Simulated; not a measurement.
# Zone-centre vibrations of LaSb

LaSb (space group F4̄3m, No. 216), with a = 7.279 Å. Zone-centre modes computed with PBE by linear response, at the computed lattice constants. Each line is drawn with a width of 12 cm⁻¹, chosen for the plot; the lines are those of transverse modes, and the longitudinal ones of polar modes lie higher.

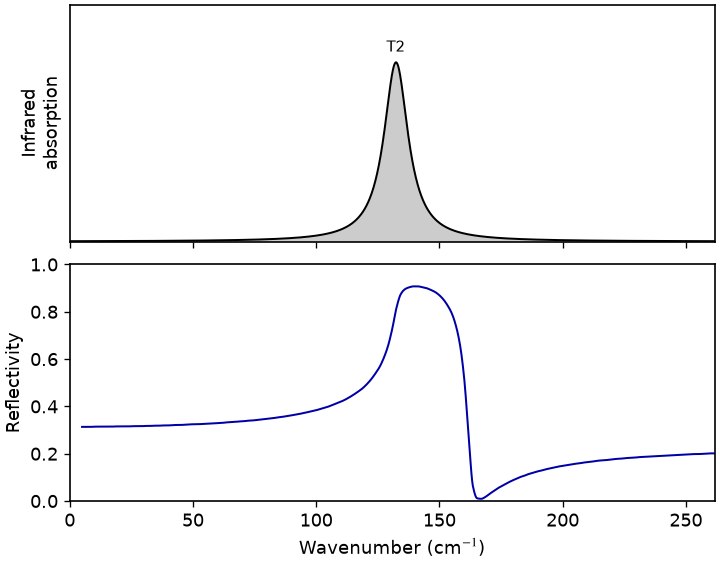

With two atoms in the primitive cell there are 3 optical modes. The two transverse ones lie at 132.4 cm⁻¹; the longitudinal one is lifted by its electric field. The vibrations raise the dielectric constant from 8.34 (electrons alone) to 12.54. By the Lyddane–Sachs–Teller relation the longitudinal partner of the single infrared mode then lies at 162 cm⁻¹. More than 80 % of the light is reflected from about 130 to 155 cm⁻¹: the reststrahlen band. The reflectivity treats each mode as an oscillator whose damping is assumed to be 2 % of its frequency.

The structure was drawn up for calculations; no measured crystal of this kind stands behind it.

Run time: 16 s on 4 threads of AMD EPYC 7R13 (Zen 3), shared host (DFPT phonons, PBE, LaSb, 2 atoms, k-mesh 6×6×6, cutoff 420 eV).
